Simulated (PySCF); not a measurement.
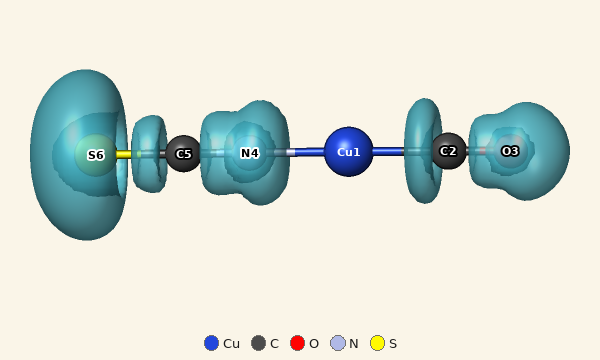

Figure. C2CuNOS (Cu(CO)(NCS)). Isosurface of the electron localisation function at 0.75 (cyan), seen from one side. Only the valence region is drawn (cores and ρ < 0.01 e/Å³ removed).

Geometry: PBE0-D3(BJ)/def2-SVP.

Computed with PySCF, wB97X-D/def2-SVPD, SCF density, gas phase.

The calculation's input:

```
{"job": {"kind": "uv", "xc": "wB97X-D", "basis": "def2-SVPD", "ip": false, "nstates": 15}, "charge": 0, "multiplicity": 1}
Cu     0.007126    -0.010554     0.760537
C     -0.001383    -0.021299     2.567827
O     -0.005365    -0.035010     3.697093
N      0.017224    -0.007724    -1.040400
C      0.020467    -0.009618    -2.230992
S      0.025051    -0.011815    -3.823335
```

Run with:

```sh
OMP_NUM_THREADS=1 python probes_run.py task.json out
```

Question: Where are the electrons localised?

Answer: The surface consists of one region between bonded C–S atoms (shared pairs), one lobe of the valence shell of C pointing towards Cu (polar bonds), one region on N in which the atom's valence shell and bonds are merged, one region on O in which the atom's valence shell and bonds are merged and one ring or bowl of non-bonding electrons around S. Profiles from the grid: C–O (1.13 Å): the ELF peaks at about 0.85 between the atoms: a short, multiple covalent bond. C–N (1.19 Å): the ELF peaks at about 0.85 between the atoms (a multiple bond).

The TDDFT wB97X-D/def2-SVPD run behind this (6 atoms in its input) needed 55 s of wall time on one thread of AMD EPYC, with a peak memory of 0.69 GiB. The host was shared with other jobs.
